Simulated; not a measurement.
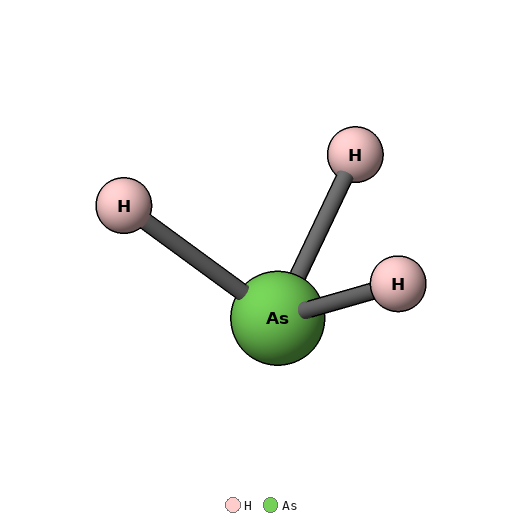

Sticks follow a distance rule. Harmonic vibrations computed with RKS PBE0-D4/def2-TZVP at a stationary point of the same level.

**Is this a minimum or a saddle point?**

A minimum: no imaginary frequency, and the lowest mode lies at 921 cm⁻¹.

**How many vibrational modes are there, and where do they lie?**

6 modes: 921, 1018, 1018, 2215, 2229, 2229 cm⁻¹.

Time and hardware: the PBE0-D4/def2-TZVP vibrational analysis behind this (4 atoms in its input) took 4.6 s of wall time on 8 threads of Arm Neoverse V1. The host was shared, and the program was a development build.
